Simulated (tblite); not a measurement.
# Run report: C2H7ClSi2, geometry relaxation

C2H7ClSi2, computed with GFN2-xTB geometry optimisation, gas phase (tblite 0.8.0).

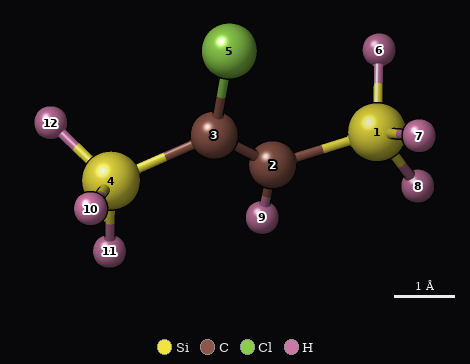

**Figure 1.** The input geometry (ball-and-stick view, seen at a tilt; atoms are numbered from 1 in the order of the input).

**Input**
```
{"job": {"kind": "relax", "xc": "GFN2-xTB", "basis": "xTB"}, "charge": 0, "multiplicity": 1}
Si     2.306700     0.114800     0.164000
C      0.519400    -0.325300     0.045600
C     -0.561300     0.453700     0.038700
Si    -2.306500    -0.265200    -0.093500
Cl    -0.434100     2.207400     0.128100
H      2.692100     0.947900    -1.000100
H      2.575200     0.843000     1.427100
H      3.109200    -1.124000     0.154000
H      0.417000    -1.412300     0.002400
H     -3.108600     0.105500     1.113400
H     -2.222000    -1.758400    -0.148900
H     -2.985900     0.212300    -1.312600
```

The first line tells a small driver script what to run in tblite; the rest is the geometry in Å.

Command:
```bash
OMP_NUM_THREADS=1 python <driver script> task.json out
```

**Log**
```
step      E/eV     max force
  0    -430.52344    1.410
  1    -430.57356    0.594
  2    -430.61189    0.481
  3    -430.62289    0.315
  4    -430.63378    0.237
  5    -430.63915    0.268
  6    -430.64225    0.200
  7    -430.64523    0.217
  8    -430.64819    0.166
  9    -430.65088    0.142
 10    -430.65303    0.119
 11    -430.65490    0.142
 12    -430.65682    0.168
 13    -430.65890    0.142
 14    -430.66083    0.120
 15    -430.66257    0.156
 16    -430.66461    0.150
 17    -430.66753    0.205
 18    -430.67100    0.193
 19    -430.67380    0.135
 20    -430.67569    0.099
 21    -430.67725    0.122
 22    -430.67898    0.134
 23    -430.68072    0.109
 24    -430.68176    0.072
 25    -430.68227    0.061
 26    -430.68272    0.075
 27    -430.68328    0.075
 28    -430.68382    0.059
 29    -430.68416    0.049
 30    -430.68431    0.037
 31    -430.68438    0.027
 32    -430.68443    0.022
 33    -430.68447    0.016
 34    -430.68451    0.018
 35    -430.68455    0.020
 36    -430.68458    0.014
 37    -430.68459    0.005
```

**Trajectory as extended XYZ (Å, eV, eV/Å), 18 of the 38 frames kept, from step=0 to step=37**
```
12
Properties=species:S:1:pos:R:3:forces:R:3 step=0 energy=-430.52344
Si    2.3067    0.1148    0.1640    1.1880   0.7550   0.0810
C     0.5194   -0.3253    0.0456   -0.3200  -0.2760   0.0540
C    -0.5613    0.4537    0.0387    0.0280  -0.3090  -0.0610
Si   -2.3065   -0.2652   -0.0935   -0.6920  -0.2650   0.2490
Cl   -0.4341    2.2074    0.1281    0.0950  -0.6140  -0.0290
H     2.6921    0.9479   -1.0001   -0.0630  -0.1500   0.2520
H     2.5752    0.8430    1.4271   -0.0570  -0.1280  -0.2710
H     3.1092   -1.1240    0.1540   -0.1510   0.1400  -0.0060
H     0.4170   -1.4123    0.0024   -0.6030   0.3690  -0.0490
H    -3.1086    0.1055    1.1134    0.3320  -0.0600  -0.4260
H    -2.2220   -1.7584   -0.1489    0.0760   0.5380   0.0160
H    -2.9859    0.2123   -1.3126    0.1690  -0.0010   0.1900
12
Properties=species:S:1:pos:R:3:forces:R:3 step=2 energy=-430.61189
Si    2.3451    0.1413    0.1665   -0.1700  -0.1040  -0.0130
C     0.5222   -0.3315    0.0491    0.0950   0.3180   0.0620
C    -0.5681    0.4388    0.0357    0.1290  -0.4630  -0.0210
Si   -2.3319   -0.2744   -0.0846    0.0660   0.0520  -0.1020
Cl   -0.4294    2.1794    0.1268    0.0440  -0.3480  -0.0200
H     2.6910    0.9441   -0.9921    0.1050   0.1650  -0.1410
H     2.5740    0.8399    1.4186    0.0740   0.1500   0.1560
H     3.1032   -1.1178    0.1538   -0.0250   0.0810  -0.0030
H     0.3881   -1.4011   -0.0001   -0.3740  -0.0530  -0.0400
H    -3.0957    0.1039    1.0971   -0.0280   0.0830   0.0750
H    -2.2186   -1.7360   -0.1481    0.0450   0.0680   0.0080
H    -2.9788    0.2127   -1.3045    0.0390   0.0500   0.0390
12
Properties=species:S:1:pos:R:3:forces:R:3 step=4 energy=-430.63378
Si    2.3513    0.1473    0.1670   -0.1970  -0.0100  -0.0060
C     0.5316   -0.3283    0.0533   -0.0030  -0.2370   0.0000
C    -0.5693    0.4154    0.0336    0.0570  -0.0110   0.0070
Si   -2.3371   -0.2746   -0.0863    0.1380   0.0890  -0.0290
Cl   -0.4258    2.1510    0.1252   -0.0190  -0.1340  -0.0120
H     2.6961    0.9513   -0.9962    0.0790   0.1260  -0.0750
H     2.5775    0.8466    1.4232    0.0630   0.1220   0.0920
H     3.0999   -1.1116    0.1535    0.0310   0.0120  -0.0030
H     0.3591   -1.3963   -0.0029   -0.0910  -0.0230  -0.0140
H    -3.0925    0.1080    1.0955   -0.0590   0.1000   0.1230
H    -2.2149   -1.7255   -0.1475    0.0250  -0.1320  -0.0030
H    -2.9745    0.2160   -1.3003   -0.0250   0.0980  -0.0790
12
Properties=species:S:1:pos:R:3:forces:R:3 step=7 energy=-430.64523
Si    2.3424    0.1538    0.1671    0.0490   0.0500   0.0060
C     0.5330   -0.3467    0.0551   -0.0630  -0.0580  -0.0160
C    -0.5639    0.4019    0.0332    0.0040  -0.0370   0.0050
Si   -2.3328   -0.2697   -0.0872   -0.0870  -0.0480   0.0210
Cl   -0.4250    2.1270    0.1234    0.0260   0.0780   0.0020
H     2.7046    0.9649   -1.0008   -0.0170   0.0060   0.0970
H     2.5842    0.8603    1.4296   -0.0080   0.0210  -0.0900
H     3.1004   -1.1051    0.1530   -0.0040   0.0820   0.0000
H     0.3362   -1.4046   -0.0059    0.0260  -0.2150  -0.0070
H    -3.0934    0.1194    1.1023    0.0510   0.0430  -0.0430
H    -2.2111   -1.7295   -0.1474   -0.0120   0.0270   0.0010
H    -2.9734    0.2276   -1.3044    0.0350   0.0520   0.0240
12
Properties=species:S:1:pos:R:3:forces:R:3 step=9 energy=-430.65088
Si    2.3379    0.1616    0.1676   -0.0290  -0.0780  -0.0040
C     0.5291   -0.3676    0.0544    0.0120   0.0520  -0.0110
C    -0.5611    0.3929    0.0336   -0.0560  -0.1310  -0.0030
Si   -2.3358   -0.2697   -0.0858   -0.0550  -0.0320  -0.0370
Cl   -0.4225    2.1190    0.1224    0.0680   0.0240   0.0040
H     2.7087    0.9747   -0.9955   -0.0480   0.0080   0.0800
H     2.5880    0.8715    1.4262   -0.0390   0.0180  -0.0800
H     3.1013   -1.0944    0.1527    0.0060   0.0810   0.0030
H     0.3258   -1.4283   -0.0083    0.0830  -0.0510   0.0080
H    -3.0902    0.1310    1.1040    0.0460   0.0240  -0.0500
H    -2.2099   -1.7317   -0.1473   -0.0450   0.0780   0.0030
H    -2.9703    0.2403   -1.3059    0.0570   0.0080   0.0880
12
Properties=species:S:1:pos:R:3:forces:R:3 step=11 energy=-430.65490
Si    2.3328    0.1630    0.1677   -0.0910  -0.0610  -0.0070
C     0.5263   -0.3816    0.0529    0.0240   0.0090  -0.0050
C    -0.5627    0.3806    0.0338   -0.0270  -0.0310  -0.0050
Si   -2.3410   -0.2714   -0.0865    0.0370   0.0260  -0.0120
Cl   -0.4164    2.1142    0.1220    0.0590  -0.1290  -0.0010
H     2.7080    0.9820   -0.9862   -0.0550   0.0270   0.0200
H     2.5877    0.8804    1.4181   -0.0540   0.0260  -0.0250
H     3.1030   -1.0825    0.1527    0.0540  -0.0070   0.0040
H     0.3258   -1.4471   -0.0092    0.1000   0.0930   0.0140
H    -3.0850    0.1408    1.1019    0.0040   0.0220  -0.0030
H    -2.2125   -1.7293   -0.1471   -0.0640   0.0080  -0.0020
H    -2.9648    0.2501   -1.3021    0.0130   0.0160   0.0220
12
Properties=species:S:1:pos:R:3:forces:R:3 step=13 energy=-430.65890
Si    2.3222    0.1601    0.1674    0.0190   0.0410   0.0000
C     0.5243   -0.3934    0.0510    0.0080  -0.0380   0.0040
C    -0.5655    0.3659    0.0335    0.0460   0.0700  -0.0050
Si   -2.3441   -0.2716   -0.0876    0.0470   0.0380   0.0410
Cl   -0.4054    2.1000    0.1216    0.0300  -0.1390  -0.0020
H     2.7020    0.9909   -0.9748   -0.0660   0.0260  -0.0320
H     2.5824    0.8909    1.4074   -0.0710   0.0170   0.0240
H     3.1091   -1.0712    0.1530    0.0670  -0.0640   0.0040
H     0.3345   -1.4597   -0.0090    0.0560   0.0540   0.0070
H    -3.0793    0.1522    1.0993   -0.0270   0.0220   0.0380
H    -2.2207   -1.7259   -0.1472   -0.0730  -0.0650  -0.0080
H    -2.9583    0.2611   -1.2966   -0.0370   0.0400  -0.0700
12
Properties=species:S:1:pos:R:3:forces:R:3 step=15 energy=-430.66257
Si    2.3139    0.1593    0.1670    0.1470   0.0530   0.0040
C     0.5241   -0.4058    0.0497    0.0450  -0.0180   0.0120
C    -0.5650    0.3532    0.0328    0.0670   0.0000  -0.0060
Si   -2.3447   -0.2696   -0.0869   -0.0270  -0.0010   0.0140
Cl   -0.3921    2.0773    0.1211    0.0200   0.0390   0.0050
H     2.6916    1.0019   -0.9663   -0.0690   0.0160  -0.0670
H     2.5720    0.9028    1.3992   -0.0780   0.0030   0.0570
H     3.1192   -1.0634    0.1536    0.0260  -0.0220   0.0050
H     0.3456   -1.4699   -0.0085   -0.0030  -0.0690  -0.0050
H    -3.0755    0.1651    1.0993   -0.0240   0.0130   0.0350
H    -2.2340   -1.7262   -0.1477   -0.0780  -0.0350  -0.0060
H    -2.9540    0.2746   -1.2953   -0.0250   0.0210  -0.0480
12
Properties=species:S:1:pos:R:3:forces:R:3 step=17 energy=-430.66753
Si    2.3156    0.1620    0.1668    0.1010  -0.0140   0.0020
C     0.5297   -0.4231    0.0492    0.1000   0.0010   0.0110
C    -0.5587    0.3370    0.0312    0.0310  -0.1370  -0.0020
Si   -2.3471   -0.2665   -0.0851   -0.0630  -0.0250  -0.0520
Cl   -0.3730    2.0519    0.1210    0.0150   0.2040   0.0100
H     2.6712    1.0175   -0.9629   -0.0450   0.0040  -0.0890
H     2.5510    0.9180    1.3949   -0.0550  -0.0100   0.0800
H     3.1351   -1.0561    0.1549   -0.0090   0.0590   0.0060
H     0.3603   -1.4872   -0.0082   -0.0350  -0.1050  -0.0090
H    -3.0732    0.1823    1.1028    0.0110  -0.0120  -0.0150
H    -2.2591   -1.7298   -0.1489   -0.0780   0.0670   0.0000
H    -2.9508    0.2932   -1.2978    0.0270  -0.0330   0.0580
12
Properties=species:S:1:pos:R:3:forces:R:3 step=20 energy=-430.67569
Si    2.3276    0.1676    0.1667   -0.0970   0.0190  -0.0020
C     0.5483   -0.4536    0.0493   -0.0050  -0.0300  -0.0050
C    -0.5442    0.3020    0.0289    0.0180   0.0040   0.0150
Si   -2.3541   -0.2625   -0.0858    0.0860   0.0320  -0.0050
Cl   -0.3411    2.0284    0.1217   -0.0320  -0.0130  -0.0070
H     2.6313    1.0410   -0.9677    0.0020  -0.0500  -0.0440
H     2.5089    0.9392    1.3969    0.0000  -0.0530   0.0400
H     3.1625   -1.0391    0.1579    0.0220   0.0890   0.0050
H     0.3841   -1.5218   -0.0080   -0.0110   0.0000  -0.0030
H    -3.0676    0.2074    1.1053    0.0430  -0.0330  -0.0560
H    -2.3113   -1.7279   -0.1511   -0.0590   0.0770   0.0010
H    -2.9433    0.3188   -1.2960    0.0330  -0.0420   0.0610
12
Properties=species:S:1:pos:R:3:forces:R:3 step=22 energy=-430.67898
Si    2.3244    0.1714    0.1666   -0.0450   0.0590   0.0000
C     0.5540   -0.4673    0.0489   -0.0600  -0.0220  -0.0050
C    -0.5377    0.2886    0.0295    0.0180   0.1120   0.0100
Si   -2.3504   -0.2591   -0.0869    0.0990   0.0350   0.0550
Cl   -0.3331    2.0219    0.1214   -0.0300  -0.1300  -0.0100
H     2.6184    1.0445   -0.9730   -0.0030  -0.0620  -0.0070
H     2.4951    0.9417    1.4010    0.0000  -0.0580   0.0060
H     3.1730   -1.0238    0.1592    0.0390   0.0620   0.0040
H     0.3898   -1.5360   -0.0085    0.0010   0.0220  -0.0010
H    -3.0612    0.2131    1.1007    0.0200  -0.0050   0.0030
H    -2.3338   -1.7196   -0.1517   -0.0350  -0.0280  -0.0050
H    -2.9372    0.3238   -1.2892   -0.0060   0.0150  -0.0490
12
Properties=species:S:1:pos:R:3:forces:R:3 step=24 energy=-430.68176
Si    2.3180    0.1781    0.1664    0.0220   0.0170   0.0030
C     0.5584   -0.4853    0.0481   -0.0240   0.0200   0.0010
C    -0.5293    0.2756    0.0304   -0.0070   0.0380  -0.0010
Si   -2.3420   -0.2535   -0.0856   -0.0200  -0.0190   0.0150
Cl   -0.3227    2.0035    0.1204   -0.0010  -0.0380  -0.0020
H     2.6014    1.0478   -0.9784   -0.0060  -0.0480   0.0060
H     2.4772    0.9441    1.4051   -0.0010  -0.0430  -0.0070
H     3.1890   -1.0011    0.1612    0.0310   0.0560   0.0030
H     0.3975   -1.5536   -0.0091   -0.0080   0.0130  -0.0010
H    -3.0527    0.2227    1.0973    0.0090   0.0230   0.0540
H    -2.3638   -1.7127   -0.1528   -0.0010  -0.0500  -0.0050
H    -2.9298    0.3336   -1.2849    0.0050   0.0310  -0.0650
12
Properties=species:S:1:pos:R:3:forces:R:3 step=26 energy=-430.68272
Si    2.3172    0.1805    0.1665   -0.0050  -0.0240   0.0010
C     0.5589   -0.4885    0.0481    0.0100   0.0180   0.0020
C    -0.5276    0.2740    0.0305   -0.0310  -0.0480  -0.0060
Si   -2.3408   -0.2528   -0.0847   -0.0680  -0.0210  -0.0250
Cl   -0.3197    1.9965    0.1201    0.0070   0.0550   0.0030
H     2.5959    1.0456   -0.9803    0.0020  -0.0160  -0.0150
H     2.4717    0.9419    1.4064    0.0030  -0.0160   0.0140
H     3.1958   -0.9917    0.1619    0.0370   0.0330   0.0020
H     0.3995   -1.5567   -0.0092   -0.0120   0.0100  -0.0010
H    -3.0498    0.2264    1.0996    0.0190   0.0160   0.0330
H    -2.3728   -1.7135   -0.1534    0.0080  -0.0140  -0.0010
H    -2.9272    0.3377   -1.2873    0.0300   0.0070  -0.0080
12
Properties=species:S:1:pos:R:3:forces:R:3 step=28 energy=-430.68382
Si    2.3159    0.1820    0.1667   -0.0280  -0.0310   0.0000
C     0.5590   -0.4906    0.0480   -0.0020  -0.0020   0.0010
C    -0.5285    0.2704    0.0303   -0.0380  -0.0440  -0.0070
Si   -2.3446   -0.2539   -0.0850   -0.0370   0.0000  -0.0200
Cl   -0.3170    1.9933    0.1200   -0.0070   0.0480   0.0030
H     2.5906    1.0403   -0.9839    0.0060   0.0190  -0.0300
H     2.4665    0.9366    1.4093    0.0050   0.0160   0.0310
H     3.2069   -0.9778    0.1629    0.0470  -0.0170   0.0010
H     0.4002   -1.5588   -0.0094   -0.0080   0.0050   0.0000
H    -3.0444    0.2313    1.1049    0.0250  -0.0020  -0.0100
H    -2.3815   -1.7161   -0.1542    0.0060   0.0210   0.0010
H    -2.9219    0.3425   -1.2916    0.0300  -0.0130   0.0290
12
Properties=species:S:1:pos:R:3:forces:R:3 step=30 energy=-430.68431
Si    2.3138    0.1821    0.1669    0.0050  -0.0070   0.0000
C     0.5583   -0.4930    0.0480   -0.0210  -0.0030   0.0000
C    -0.5303    0.2664    0.0300   -0.0100   0.0140  -0.0040
Si   -2.3477   -0.2542   -0.0858    0.0080   0.0050   0.0060
Cl   -0.3160    1.9927    0.1199   -0.0220  -0.0110   0.0000
H     2.5879    1.0386   -0.9869   -0.0030   0.0120  -0.0050
H     2.4639    0.9348    1.4121   -0.0020   0.0110   0.0070
H     3.2153   -0.9702    0.1635    0.0300  -0.0220   0.0000
H     0.3999   -1.5610   -0.0096   -0.0040  -0.0050   0.0000
H    -3.0399    0.2342    1.1067    0.0110  -0.0020  -0.0080
H    -2.3866   -1.7159   -0.1546    0.0020   0.0110   0.0000
H    -2.9174    0.3449   -1.2921    0.0070  -0.0020   0.0040
12
Properties=species:S:1:pos:R:3:forces:R:3 step=33 energy=-430.68447
Si    2.3141    0.1809    0.1669    0.0080  -0.0060   0.0000
C     0.5567   -0.4928    0.0480    0.0100   0.0010   0.0000
C    -0.5316    0.2671    0.0296    0.0110  -0.0010   0.0000
Si   -2.3478   -0.2541   -0.0856    0.0050   0.0010  -0.0010
Cl   -0.3186    1.9926    0.1199   -0.0160   0.0020   0.0000
H     2.5876    1.0389   -0.9876   -0.0070  -0.0050   0.0140
H     2.4639    0.9351    1.4130   -0.0040  -0.0030  -0.0140
H     3.2190   -0.9712    0.1636    0.0020   0.0050   0.0000
H     0.3986   -1.5610   -0.0097   -0.0080   0.0010   0.0000
H    -3.0384    0.2342    1.1067    0.0000   0.0040   0.0060
H    -2.3862   -1.7150   -0.1547    0.0000  -0.0020   0.0000
H    -2.9161    0.3448   -1.2920   -0.0010   0.0030  -0.0040
12
Properties=species:S:1:pos:R:3:forces:R:3 step=35 energy=-430.68455
Si    2.3152    0.1796    0.1670   -0.0060  -0.0100   0.0000
C     0.5567   -0.4926    0.0481    0.0200  -0.0010   0.0000
C    -0.5314    0.2676    0.0292    0.0070  -0.0180   0.0010
Si   -2.3475   -0.2539   -0.0855   -0.0030   0.0010  -0.0070
Cl   -0.3217    1.9926    0.1199   -0.0070   0.0160   0.0000
H     2.5865    1.0385   -0.9869   -0.0030  -0.0020   0.0070
H     2.4632    0.9348    1.4123   -0.0010  -0.0020  -0.0080
H     3.2220   -0.9712    0.1637   -0.0040   0.0070   0.0000
H     0.3974   -1.5609   -0.0096   -0.0050   0.0070   0.0000
H    -3.0373    0.2346    1.1074    0.0010   0.0020   0.0000
H    -2.3864   -1.7150   -0.1548    0.0000   0.0000   0.0000
H    -2.9154    0.3451   -1.2927    0.0010  -0.0010   0.0050
12
Properties=species:S:1:pos:R:3:forces:R:3 step=37 energy=-430.68459
Si    2.3154    0.1785    0.1671   -0.0040  -0.0020   0.0000
C     0.5576   -0.4936    0.0481    0.0040   0.0000   0.0000
C    -0.5307    0.2665    0.0291   -0.0010  -0.0050   0.0020
Si   -2.3472   -0.2536   -0.0857   -0.0010  -0.0010  -0.0020
Cl   -0.3236    1.9923    0.1198   -0.0010   0.0040  -0.0010
H     2.5849    1.0386   -0.9859    0.0000   0.0010  -0.0010
H     2.4621    0.9350    1.4112    0.0010   0.0000   0.0010
H     3.2243   -0.9700    0.1639   -0.0020   0.0000   0.0000
H     0.3968   -1.5615   -0.0096    0.0000   0.0020   0.0000
H    -3.0362    0.2357    1.1076    0.0020   0.0010  -0.0030
H    -2.3876   -1.7146   -0.1548    0.0000   0.0000   0.0000
H    -2.9145    0.3460   -1.2926    0.0000   0.0000   0.0030
```

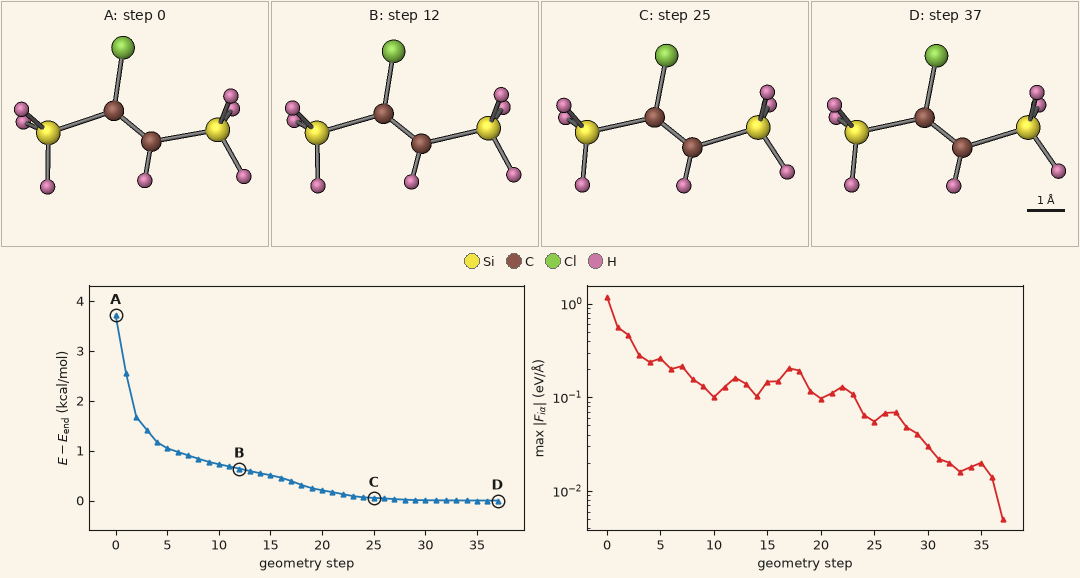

**Figure 2.** Frames of the relaxation (ball-and-stick view, seen on its broad side) above the curves, on which the letters mark them (steps are counted from 0).

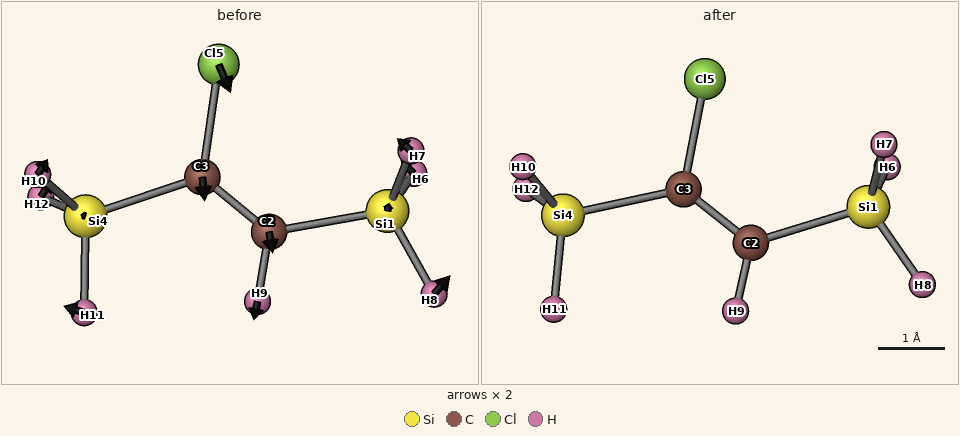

**Figure 3.** Before (left) and after (right) the relaxation, at one scale (ball-and-stick view, seen on its broad side). The black arrows give the displacements, magnified 2 times. Cl5 moves most after the best rigid fit: 0.24 Å. By element the largest moves are Cl 0.24 Å, H 0.19 Å, C 0.19 Å, Si 0.07 Å. Among the contacts that change: Si1–C2 1.844 → 1.886 Å, Si4–H10 1.496 → 1.462 Å, C3–Cl5 1.761 → 1.741 Å, Si1–H6 1.482 → 1.463 Å. Among the angles that change: Si1–C2–H9 109.3° → 119.6°, C2–C3–Si4 121.8° → 129.1°, Si1–C2–C3 130.3° → 124.1°. The energy falls by 3.72 kcal/mol in 37 geometry steps. The largest force component goes from 1.2 to 0.005 eV/Å. (Atoms are counted from 1 in the order of the input.)

**Summary**

```tsv
quantity	value
outcome	converged
total energy	−430.6846 eV
hardware	1 CPU thread, shared host
peak memory	0.18 GiB
```

The GFN2-xTB geometry optimisation behind this (12 atoms in its input) took 0.23 s of wall time on one thread of Arm Neoverse V1. The machine was shared, so the time is rough.
